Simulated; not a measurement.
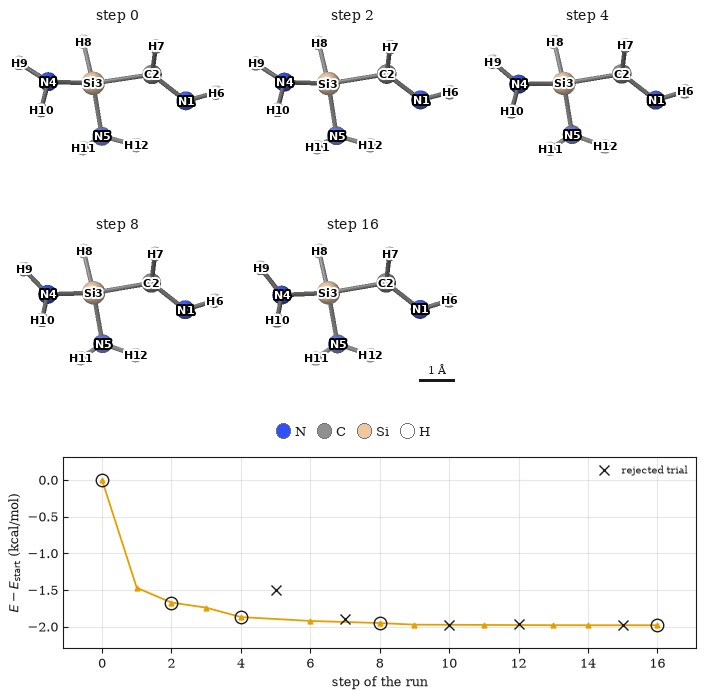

Frames of a relaxation of CH$_{7}$N$_{3}$Si, marked on the history of the run. A ball-and-stick model, seen from a free direction.

The start comes from PBE-D4/def2-SVP.

The calculation used RKS PBE0-D4/def2-TZVP. Settings: force threshold 0.005 eV/Å; at most 150 steps.

**What happens along the run?**

The largest move after the best rigid fit is that of H9, 0.29 Å. Largest moves by element: H 0.29 Å, N 0.20 Å, Si 0.04 Å, C 0.03 Å. Near-neighbour distances that change, for instance: Si3–N5 1.731 → 1.696 Å, Si3–N4 1.738 → 1.707 Å, Si3–H8 1.514 → 1.494 Å, N5–H12 1.029 → 1.009 Å. Bond angles that change, for instance: Si3–N5–H12 112.7° → 117.4°, C2–Si3–N4 111.5° → 115.1°, N4–Si3–N5 115.5° → 112.0°. After 11 accepted moves (16 points after the start) the energy has fallen by 1.98 kcal/mol. The largest force component goes from 0.72 to 0.0045 eV/Å. The line search rejected the trial steps at points 5, 7, 10, 12, 15 of the run, counted from 0. Cost: 55 s on 4 threads of Arm Neoverse V1, on a shared host. From step 0 to 2: H atoms move most (0.05 Å), energy −1.67 kcal/mol. From step 2 to 4: H atoms move most (0.10 Å), energy −0.20 kcal/mol. From step 4 to 8: H9 moves most (0.08 Å), energy −0.08 kcal/mol. From step 8 to 16: H9 moves most (0.09 Å), energy −0.03 kcal/mol.

```
step  E − E(0), kcal/mol  largest force component, eV/Å      note
   0                0.00                         0.7181          
   1               -1.47                         0.2848          
   2               -1.67                         0.1126          
   3               -1.74                         0.4344          
   4               -1.87                         0.0925          
   5               -1.50                         0.7817  rejected
   6               -1.92                         0.0681          
   7               -1.89                         0.1495  rejected
   8               -1.95                         0.0441          
   9               -1.97                         0.0443          
  10               -1.97                         0.0376  rejected
  11               -1.98                         0.0289          
  12               -1.96                         0.0633  rejected
  13               -1.98                         0.0072          
  14               -1.98                         0.0065          
  15               -1.98                         0.0063  rejected
  16               -1.98                         0.0045
```
